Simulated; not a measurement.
```sh
dft run in.yaml --threads 2 --pin off --events-out ev --progress --plain --max-ram 4352MiB
```

```yaml
crystal:
  periodic: [false, false, false]
  atoms:
    - {symbol: F, position_ang: [-1.328182, -0.360433, 1.602288]}
    - {symbol: Si, position_ang: [-0.296227, 0.733732, 0.997859]}
    - {symbol: C, position_ang: [0.267780, 0.120134, -0.638457]}
    - {symbol: Al, position_ang: [-0.495502, -1.672969, -1.159286]}
    - {symbol: H, position_ang: [-1.060868, 2.005029, 0.928959]}
    - {symbol: H, position_ang: [-0.012600, 0.818804, -1.438055]}
    - {symbol: H, position_ang: [1.360465, 0.013805, -0.662478]}
    - {symbol: H, position_ang: [0.796907, 0.845494, 1.996975]}
basis:
  gaussian: {orbitals: def2-TZVPP}
hamiltonian: {xc: pbe0, dispersion: d4}
output: {orbitals: {seedname: orbitals}}
```

Describe the molecule in this file.

Formula CH₄AlFSi. Coordination: 1 Si tetrahedral; 1 C tetrahedral.

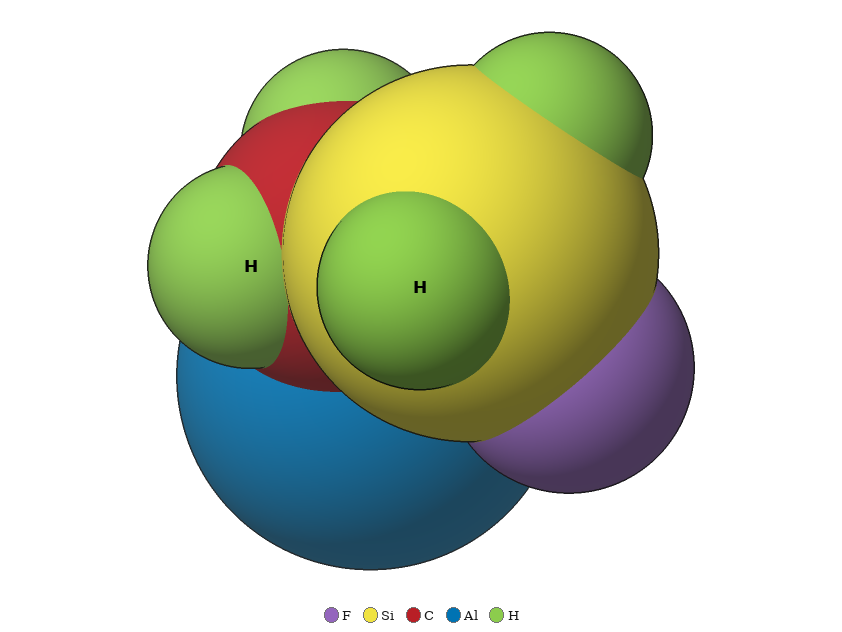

Run time: the PBE0-D4/def2-TZVPP run behind this (8 atoms in its input) needed 1.2 s (wall time) on 2 threads of AMD EPYC 9R45. The host was shared, so the time is rough. The program was a development build.
